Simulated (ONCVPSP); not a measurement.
Pseudopotential generation for Sm

System: samarium (Sm, Z = 62), core [Kr] 4d10, reference valence 4f6 5s2 5p6 6s2, valence charge 16.
Method: ONCV potential, PBEsol, scalar-relativistic, made with ONCVPSP 4.0.1.

**Summary**

- outcome: generated, with a ghost state
- cutoffs needed: 86 Ha and 97 Ha (the cutoffs at which the residual kinetic energy of the hardest occupied pseudo-wave falls to 1 and 0.1 mHa per electron)
- ghost test: GHOST(-) flagged for s at -232.6 eV, p at -64.2 eV; GHOST(+) flagged for d at 11.8 eV
- configuration tests: 2 of 4 tests not solved
- rms error of d²Exc/dni dnj: 7.85 mHa without and 1.62 mHa with the model core
- largest excitation error among the tests solved: +8.1 meV (all-electron minus pseudo) for 4f6 5s2 5p6 6s1
- range over which the phases arctan(r R′/R) at the test radius agree within 0.05 rad (a looser test near the poles than one of phase shifts): s: up to about 3.4 Ha; p: between about -2.2 and 2.3 Ha; d: over the whole range computed; f: over the whole range computed
- hardware: 1 CPU thread, shared host
- wall time: 8.6 s

**Notes**

The potential has a bound ghost state, so it can't be used as it stands. Warnings of the program, in the generation or the tests: wellstate: moderately localized bound state found for n= 5 l= 2; psatom: WARNING lschvkbb convergence error n,l,iter= 3 1 2.

**The input**
```
# ATOM AND REFERENCE CONFIGURATION
# atsym  z   nc   nv     iexc    psfile
  Sm 62.00    9    4  -116133      upf
#
#   n    l    f
    1    0    2.00
    2    0    2.00
    2    1    6.00
    3    0    2.00
    3    1    6.00
    3    2   10.00
    4    0    2.00
    4    1    6.00
    4    2   10.00
    4    3    6.00
    5    0    2.00
    5    1    6.00
    6    0    2.00
#
# PSEUDOPOTENTIAL AND OPTIMIZATION
# lmax
    3
#
#   l,   rc,      ep,       ncon, nbas, qcut
    0    2.65    0.00    4    8    6.90
    1    2.05    0.00    4    8    7.20
    2    2.70    0.27    4    7    3.20
    3    1.30    0.00    5   10   14.30
#
# LOCAL POTENTIAL
# lloc, lpopt,  rc(5),   dvloc0
    4    5    0.95    1.00
#
# VANDERBILT-KLEINMAN-BYLANDER PROJECTORs
# l, nproj, debl
    0    2    3.50
    1    1    1.70
    2    2    1.70
    3    3    2.90
#
# MODEL CORE CHARGE
# icmod, fcfact, rcfact
    2    0.70    1.15
#
# LOG DERIVATIVE ANALYSIS
# epsh1, epsh2, depsh
   -3.00    5.00    0.02
#
# OUTPUT GRID
# rlmax, drl
    6.00    0.01
#
# TEST CONFIGURATIONS
# ncnf
    4
# nvcnf
#   n    l    f
    4
    4    3    6.00
    5    0    2.00
    5    1    6.00
    6    0    1.00
#
    4
    4    3    6.00
    5    0    2.00
    5    1    6.00
    6    0    0.00
#
    4
    4    3    5.00
    5    0    2.00
    5    1    6.00
    6    0    0.00
#
    5
    4    3    6.00
    5    0    2.00
    5    1    6.00
    6    0    1.00
    6    1    1.00
#
```

Run as:
```bash
oncvpsp.x < Sm.dat > Sm.out
```

**Log (extracts)**
```
ONCVPSP  (Optimized Norm-Conservinng Vanderbilt PSeudopotential)
scalar-relativistic version 4.0.1

#   n    l    f        energy (Ha)
    1    0    2.00    -1.7147307E+03
    2    0    2.00    -2.8021451E+02
    2    1    6.00    -2.4998551E+02
    3    0    2.00    -6.1385540E+01
    3    1    6.00    -5.1937356E+01
    3    2   10.00    -3.9142458E+01
    4    0    2.00    -1.2188828E+01
    4    1    6.00    -9.0837685E+00
    4    2   10.00    -4.7292359E+00
    4    3    6.00    -9.2204793E-02
    5    0    2.00    -1.5912453E+00
    5    1    6.00    -8.5427839E-01
    6    0    2.00    -1.3233109E-01

Reference configufation results
  iterations    33
  all-electron total energy (Ha)   -1.04235353D+04

Begin loop to  construct optimized pseudo wave functions
and semi-local pseudopoentials for all angular momenta

Calculating optimized projector #   1

 for l=   0

    Fraction of norm inside rc  0.984582
    Optimizing pswf for qcut=   6.90 a_B^-1,  ecut=  23.81 Ha
    Residual kinetic energy error=  2.03D-09 Ha

    Energy error per electron        Cutoff
         Ha          eV             Ha
         0.01000     0.27211        9.03
         0.00100     0.02721       12.50
         0.00010     0.00272       15.24
         0.00001     0.00027       17.47

Calculating optimized projector #   2

 for l=   0

    Fraction of norm inside rc  0.109164
    Optimizing pswf for qcut=   6.90 a_B^-1,  ecut=  23.81 Ha
    Residual kinetic energy error=  1.00D-09 Ha

    Energy error per electron        Cutoff
         Ha          eV             Ha
         0.01000     0.27211        6.08
         0.00100     0.02721       10.50
         0.00010     0.00272       13.84
         0.00001     0.00027       16.57

Calculating optimized projector #   1

 for l=   1

    Fraction of norm inside rc  0.777858
    Optimizing pswf for qcut=   7.19 a_B^-1,  ecut=  25.87 Ha
    Residual kinetic energy error=  1.10D-07 Ha

    Energy error per electron        Cutoff
         Ha          eV             Ha
         0.01000     0.27211       10.37
         0.00100     0.02721       15.44
         0.00010     0.00272       18.99
         0.00001     0.00027       21.72

WARNING wellstate: moderately localized bound state found for n= 5 l=  2
WARNING scattering state with energy  0.05000000
WARNING will be used for the first projector

   Wellstate for l =  2  n =  6
     eigenvalue =   0.0500
     asymptotic potential =   0.5500
     half-point radius = 25.4005

   Wellstate for l =  2  n =  7
     eigenvalue =   1.7500
     asymptotic potential =   2.2500
     half-point radius =  4.6131

Calculating optimized projector #   1

 for l=   2

    Fraction of norm inside rc  0.072366
    Optimizing pswf for qcut=   3.20 a_B^-1,  ecut=   5.13 Ha
    Residual kinetic energy error=  8.96D-04 Ha

    Energy error per electron        Cutoff
         Ha          eV             Ha
         0.01000     0.27211        3.11
         0.00100     0.02721        5.09
         0.00010     0.00272       15.59
         0.00001     0.00027       22.54

Calculating optimized projector #   2

 for l=   2

    Fraction of norm inside rc  0.213461
    Optimizing pswf for qcut=   3.20 a_B^-1,  ecut=   5.13 Ha
    Residual kinetic energy error=  3.86D-02 Ha

    Energy error per electron        Cutoff
         Ha          eV             Ha
         0.01000     0.27211        6.26
         0.00100     0.02721       11.97
         0.00010     0.00272       22.40
         0.00001     0.00027       27.55

   Wellstate for l =  3  n =  6
     eigenvalue =   2.8078
     asymptotic potential =   3.3078
     half-point radius =  3.1415

   Wellstate for l =  3  n =  7
     eigenvalue =   5.7078
     asymptotic potential =   6.2078
     half-point radius =  2.8948

Calculating optimized projector #   1

 for l=   3

    Fraction of norm inside rc  0.771077
    Optimizing pswf for qcut=  14.29 a_B^-1,  ecut= 102.05 Ha
    Residual kinetic energy error=  6.18D-05 Ha

    Energy error per electron        Cutoff
         Ha          eV             Ha
         0.01000     0.27211       74.35
         0.00100     0.02721       85.62
         0.00010     0.00272       96.83

Calculating optimized projector #   2

 for l=   3

    Fraction of norm inside rc  0.078273
    Optimizing pswf for qcut=  14.29 a_B^-1,  ecut= 102.05 Ha
    Residual kinetic energy error=  1.82D-05 Ha

    Energy error per electron        Cutoff
         Ha          eV             Ha
         0.01000     0.27211       72.38
         0.00100     0.02721       85.64
         0.00010     0.00272       95.02
         0.00001     0.00027      117.80

Calculating optimized projector #   3

 for l=   3

    Fraction of norm inside rc  0.096388
    Optimizing pswf for qcut=  14.29 a_B^-1,  ecut= 102.05 Ha
    Residual kinetic energy error=  9.15D-05 Ha

    Energy error per electron        Cutoff
         Ha          eV             Ha
         0.01000     0.27211       79.14
         0.00100     0.02721       91.57
         0.00010     0.00272      102.15
         0.00001     0.00027      159.75

Construct Vanderbilt / Kleinmman-Bylander projectors

B matrix Hermiticity error, ll=   0
   1   2    1.0382E-04

  Orthonormal projector coefficients  1.4330E+01  9.1742E-01

B matrix Hermiticity error, ll=   2
   1   2    3.6557E-05

  Orthonormal projector coefficients  5.0695E+00 -3.6598E+00

B matrix Hermiticity error, ll=   3
   1   2   -4.8518E-04
   1   3    7.0138E-04
   2   3    2.3438E-04

  Orthonormal projector coefficients -2.0770E+01 -1.0589E+01 -2.5729E+00

Model core correction analysis
  based on d2Exc/dn_idn_j

d2excae - all-electron derivatives

   -1.780646D-02   -1.284869D-02   -1.005246D-02   -1.628798D-03
   -1.284840D-02   -2.489233D-02   -2.175908D-02   -1.465027D-03
   -1.005221D-02   -2.175907D-02   -2.211903D-02   -2.781633D-03
   -1.628394D-03   -1.464818D-03   -2.781091D-03   -2.665865D-02

d2excps - pseudofunction derivatives with no core correction

   -4.582352D-02   -2.199221D-02   -1.384247D-02   -2.362858D-03
   -2.199270D-02   -2.610414D-02   -2.276409D-02   -1.618702D-03
   -1.384254D-02   -2.276408D-02   -2.329774D-02   -2.876958D-03
   -2.362528D-03   -1.618509D-03   -2.876417D-03   -2.667093D-02

rms 2nd derivative error    7.853859E-03

amplitude prefactor, scale prefactor
   17.5486    1.0992

d2excps - pseudofunction derivatives with core correction

   -2.281553D-02   -1.495571D-02   -1.107034D-02   -1.769020D-03
   -1.495549D-02   -2.269076D-02   -2.114499D-02   -1.328479D-03
   -1.107009D-02   -2.114487D-02   -2.258867D-02   -2.726555D-03
   -1.768617D-03   -1.328261D-03   -2.726010D-03   -2.664816D-02

rms 2nd derivative error    1.619161E-03

Pseudoatom total energy  -80.771111

Diagnostic tests using Vanderbilt-Kleinman-Bylander pseudopotentials
  1 or more projectors used as specified by nproj input data

   l    rcore       rmatch      e in        delta e   norm test  slope test

   0   2.6588226   2.7395502  -1.5912453   0.0000009   1.0001302   1.0001188
   0   2.6588226   2.7395502  -0.1323311   0.0000004   1.0000141   1.0000107

   1   2.0557779   2.1181958  -0.8542784  -0.0000032   0.9999971   1.0000059

   2   2.7069691   2.7891586   0.0500000  -0.0000025   1.0000364   1.0000364
   2   2.7069691   2.7891586   1.7500000   0.0000238   1.0001423   1.0001423

   3   1.3047571   1.3443723  -0.0922048  -0.0000001   1.0002565   1.0002184
   3   1.3047571   1.3443723   2.8077952   0.0001197   1.0004442   1.0004442
   3   1.3047571   1.3443723   5.7077952   0.0001955   1.0005434   1.0005434

 Testing for bound ghosts
   n   l    E NL Schr. Eq   E Basis Diag.   E Cutoff

       0                       -8.547885     37.57  WARNING - GHOST(-)
   1   0       -1.591244       -1.591210     37.57
   2   0       -0.132331       -0.121737     37.57

       1                       -2.357509     52.74  WARNING - GHOST(-)
   2   1       -0.854282       -0.854234     52.74

   3   2       -0.062461       -0.057759     35.31

   4   3       -0.092205       -0.087207    434.88

 Testing for highly-localized positive-energy ghosts
       l    <radius>/rc     E Basis Diag.   E Cutoff

       2        0.254144        0.435445     35.31  WARNING - GHOST(+)

Test configuration 0

   n   l     f        eae           eps        diff
   1   0  2.0000-1714.73071698
   2   0  2.0000 -280.21450617
   2   1  6.0000 -249.98550770
   3   0  2.0000  -61.38553954
   3   1  6.0000  -51.93735562
   3   2 10.0000  -39.14245776
   4   0  2.0000  -12.18882821
   4   1  6.0000   -9.08376851
   4   2 10.0000   -4.72923595
   4   3  6.0000   -0.09220479   -0.09220490   -1.12D-07
   5   0  2.0000   -1.59124531   -1.59124437    9.41D-07
   5   1  6.0000   -0.85427839   -0.85428158   -3.19D-06
   6   0  2.0000   -0.13233109   -0.13233066    4.24D-07

    Total energies and differences
      AE_ref= -1.04235353D+04  AE_tst= -1.04235353D+04  dif=  0.00D+00
      PS_ref= -8.07711107D+01  PS_tst= -8.07711107D+01  dif=  0.00D+00
      PSP excitation error=  0.00D+00

Test configuration 1

   n   l     f        eae           eps        diff
   1   0  2.0000-1714.95616508
   2   0  2.0000 -280.43888387
   2   1  6.0000 -250.21002372
   3   0  2.0000  -61.60855390
   3   1  6.0000  -52.16039869
   3   2 10.0000  -39.36562733
   4   0  2.0000  -12.41236731
   4   1  6.0000   -9.30750280
   4   2 10.0000   -4.95328144
   4   3  6.0000   -0.31664111   -0.31672843   -8.73D-05
   5   0  2.0000   -1.81823721   -1.81800748    2.30D-04
   5   1  6.0000   -1.08067787   -1.08064741    3.05D-05
   6   0  1.0000   -0.30927847   -0.30924957    2.89D-05

    Total energies and differences
      AE_ref= -1.04235353D+04  AE_tst= -1.04233158D+04  dif=  2.20D-01
      PS_ref= -8.07711107D+01  PS_tst= -8.05518592D+01  dif=  2.19D-01
      PSP excitation error=  2.99D-04

Test configuration 2

   n   l     f        eae           eps        diff
   1   0  2.0000-1715.22033636
   2   0  2.0000 -280.70129655
   2   1  6.0000 -250.47262991
   3   0  2.0000  -61.86891563
   3   1  6.0000  -52.42080051
   3   2 10.0000  -39.62621867
   4   0  2.0000  -12.67341177
   4   1  6.0000   -9.56881002
   4   2 10.0000   -5.21499389
   4   3  6.0000   -0.57832354   -0.57880820   -4.85D-04
   5   0  2.0000   -2.08300635   -2.08252328    4.83D-04
   5   1  6.0000   -1.34324387   -1.34314820    9.57D-05

    Total energies and differences
      AE_ref= -1.04235353D+04  AE_tst= -1.04229120D+04  dif=  6.23D-01
      PS_ref= -8.07711107D+01  PS_tst= -8.01480015D+01  dif=  6.23D-01
      PSP excitation error=  2.54D-04

Test configuration 3

psatom: WARNING lschvkbb convergence error n,l,iter=   4   3   3
ea(ii),et,emin,emax -9.220490E-02 -1.014254E-01 -1.014254E-01 -1.014254E-01
run_config: WARNING for fully non-local PS atom, stg. 1
 WARNING no output for configuration 4

Test configuration 4

psatom: WARNING lschvkbb convergence error n,l,iter=   3   1   2
ea(ii),et,emin,emax -1.938628E-01 -2.132490E-01 -2.132490E-01 -2.132490E-01
run_config: WARNING for fully non-local PS atom, stg. 2
 WARNING no output for configuration 5
```

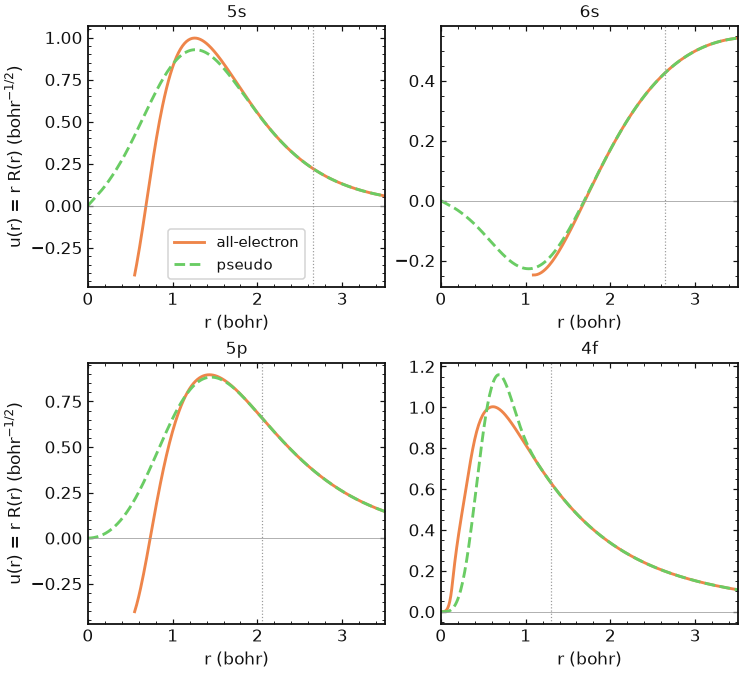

**Figure 1.** Partial waves u(r) = r R(r), all-electron (solid) and pseudo (dashed). Dotted lines mark the matching radii. The innermost oscillations of some all-electron curves aren't drawn. Pseudo-waves: 5s has no node; 6s has a node at about 1.7 bohr; 5p has no node; 4f has no node. A node in 6s is expected, since a lower shell of the same l is also in the valence and the two must stay orthogonal.

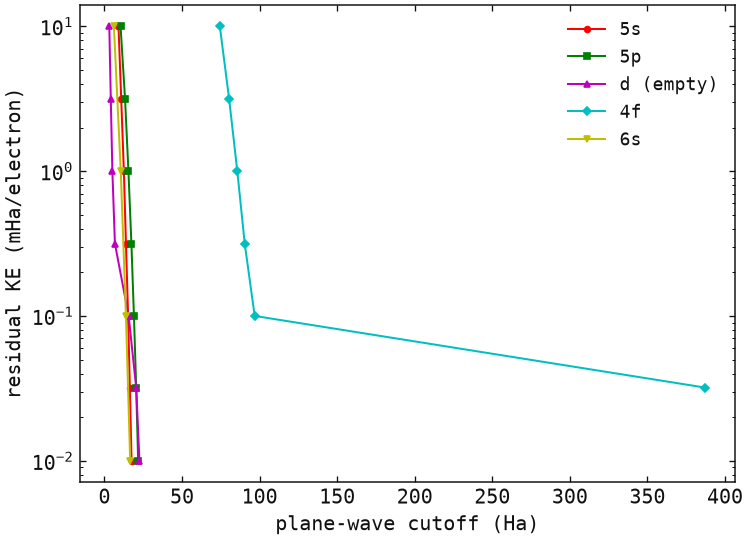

**Figure 2.** Residual kinetic energy of the pseudo-waves (the first of each channel, and further valence shells) beyond the plane-wave cutoff, as the generator prints it.

- Cutoffs for 1 mHa per electron: 4f: 86 Ha; 5p: 15 Ha; 5s: 12 Ha; 6s: 10 Ha; d (empty): 5.1 Ha.
- Hardest wave at 1 mHa per electron: 4f, with rc = 1.30 bohr and qcut = 14.3 1/bohr. The optimisation minimises, but can't always remove, the kinetic energy above qcut²/2 = 102.2 Ha, and a larger rc would as a rule soften the wave at some cost in transferability.
- Cutoffs for the occupied states: 86 Ha for 1 mHa and 97 Ha for 0.1 mHa per electron. The first is set by 4f. The potential isn't sound: its ghost test gives GHOST(-) flagged for s at -232.6 eV, p at -64.2 eV; GHOST(+) flagged for d at 11.8 eV.

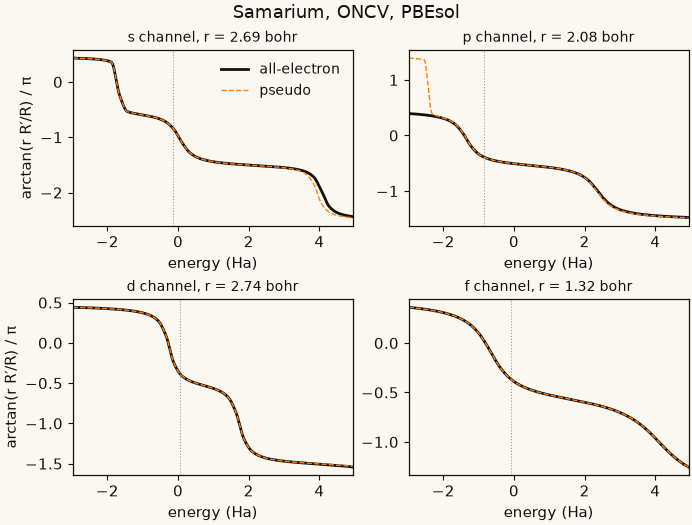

**Figure 3.** Unwrapped phase arctan(r R′/R) in units of π against energy, all-electron (solid) and pseudo (dashed); the pseudo phase is matched to the all-electron one at the reference energy. Here R(r) is the radial function. A near-vertical step is a level narrower than the spacing of the points behind the curves. The dotted line marks the reference energy of the channel.

- Range over which the phases agree within 0.05 rad: s: up to about 3.4 Ha; p: between about -2.2 and 2.3 Ha; d: over the whole range drawn; f: over the whole range drawn.
- Ghost states: Going away from the reference energies, the phases part by more than π/2 in: p at about -2.4 Ha (below its reference energy, pseudo phase higher, at the flagged ghost). Such a step is either a state that only one of the two atoms has or an ordinary level shifted in energy. The separate test gives: GHOST(-) flagged for s at -232.6 eV, p at -64.2 eV; GHOST(+) flagged for d at 11.8 eV. The other bound ghosts lie below the range of the plot.
